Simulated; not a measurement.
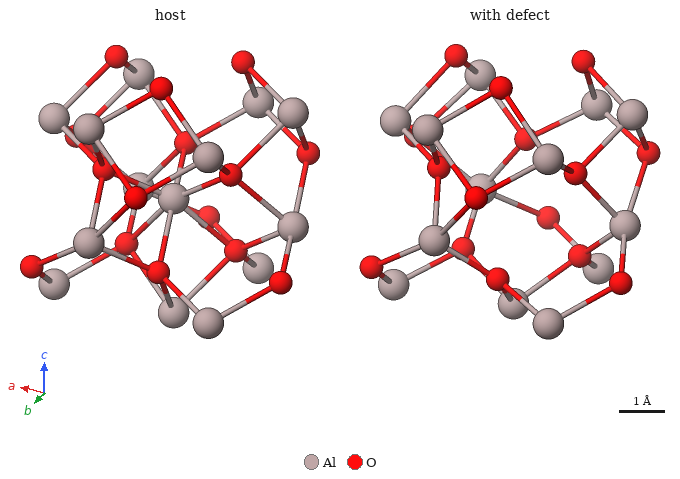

Left: perfect Al2O3. Right: the same region with one point defect, after relaxing the atoms in a supercell of 120 sites. Style: ball-and-stick. Shown: the atoms within 3.8 Å of one point, from a free direction.

Theory: DFT, PBEsol, PAW, plane waves. (plane-wave cutoff 420 eV; k-point mesh 1 × 1 × 1; mesh shifted by (0.25, 0.25, 0.25); collinear spin) Fermi-Dirac smearing of 0.01 eV. A uniform background neutralises the charged cell. The axes drawn are those of the host's conventional cell.

Which defect is it?

Answer. An aluminium atom is taken out (a vacancy).

The charge state of the cell is −3.

How does the lattice respond?

Answer. Around the empty Al site the host had 6 O at 1.86 to 1.97 Å; after relaxation the nearest atoms are 6 O at 2.00 to 2.13 Å. Of the host's atoms, an aluminium atom moves furthest from its site, by 0.21 Å. The cell ends without a net magnetic moment.

Limits of the set-up: the cell is charged, on a uniform background, and energies carry no finite-size correction.

The PBEsol relaxation behind this (119 atoms in its input) needed 6.7 s (wall time) on one NVIDIA GB200 GPU, with 8 threads of Arm Neoverse V2. The machine was shared with other jobs. The program was a development build.
